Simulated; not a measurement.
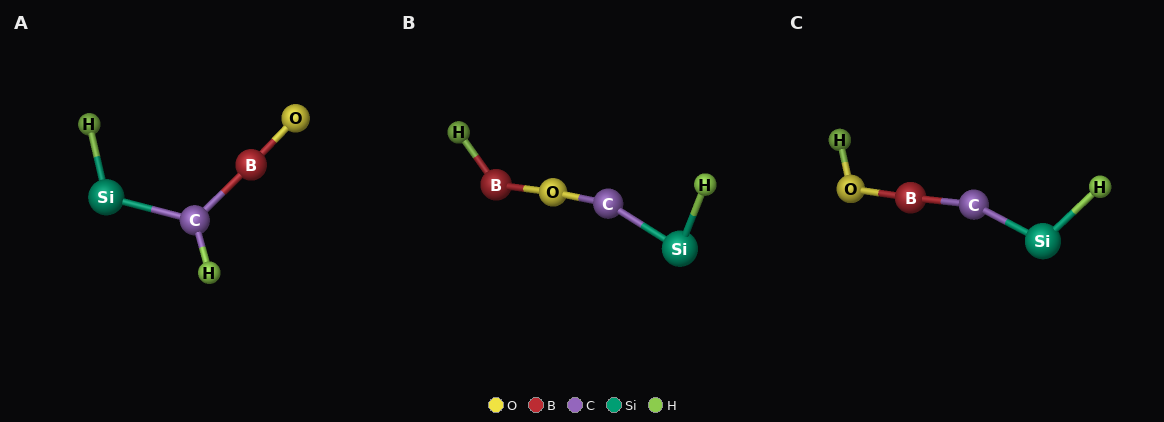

3 stationary structures of one formula. Charge 0, doublet. Geometries: PBE-D4/def2-SVP. Electronic energies: PBE-D4/def2-SVP, without zero-point energy. No frequency run is at hand to confirm each as a minimum.

### Which structure is the most stable?

A is lowest (Cs); C lies 127.2 kJ/mol above it, B lies 355.5 kJ/mol above it.

Time and hardware: 3 timed runs behind this (inputs of 6 atoms) took 18 to 25 s of wall time each, on 2 threads of AMD EPYC 7R43. The hosts were shared, and the program was a development build.
